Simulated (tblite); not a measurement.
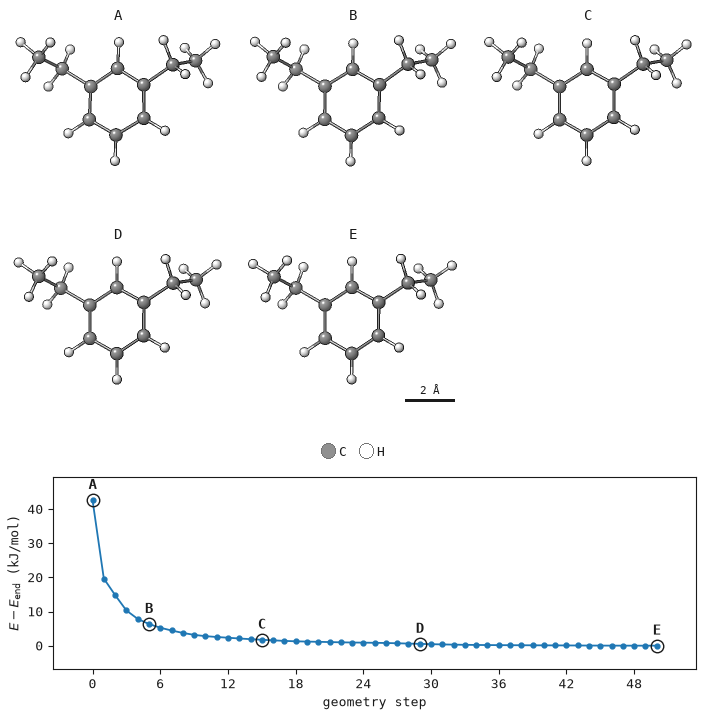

Frames of a relaxation of C10H14, marked on the history of the run. A ball-and-stick model, seen face on.

The calculation used tblite 0.8.0, GFN2-xTB geometry optimisation, gas phase. 

What happens along the run?

The energy falls by 42.6 kJ/mol in 50 geometry steps. The atom that moves furthest after the best rigid fit is an H atom (0.23 Å). Largest moves by element: H 0.23 Å, C 0.10 Å. Some distances before and after: C–H 1.134 → 1.088 Å, C–C 1.485 → 1.530 Å, C–H 1.107 → 1.088 Å, C–C 1.374 → 1.387 Å. Among the angles between lasting bonds that change: C–C–H 114.2° → 109.1°, H–C–H 113.3° → 108.2°, C–C–H 105.6° → 110.6°. From step 0 to 5: an H atom moves most (0.07 Å), energy −36.3 kJ/mol. From step 5 to 15: an H atom moves most (0.09 Å), energy −4.61 kJ/mol. From step 15 to 29: an H atom moves most (0.10 Å), energy −1.21 kJ/mol. From step 29 to 50: an H atom moves most (0.09 Å), energy −0.52 kJ/mol.

```tsv
step	E − E(0), kJ/mol
0	0.00
1	-22.98
2	-27.82
3	-32.33
4	-34.80
5	-36.31
6	-37.39
7	-38.20
8	-38.91
9	-39.48
10	-39.86
12	-40.32
14	-40.74
16	-41.09
18	-41.37
21	-41.59
23	-41.72
25	-41.80
27	-41.94
29	-42.12
31	-42.28
33	-42.40
35	-42.47
37	-42.51
39	-42.54
42	-42.58
44	-42.61
46	-42.63
48	-42.64
50	-42.65
```
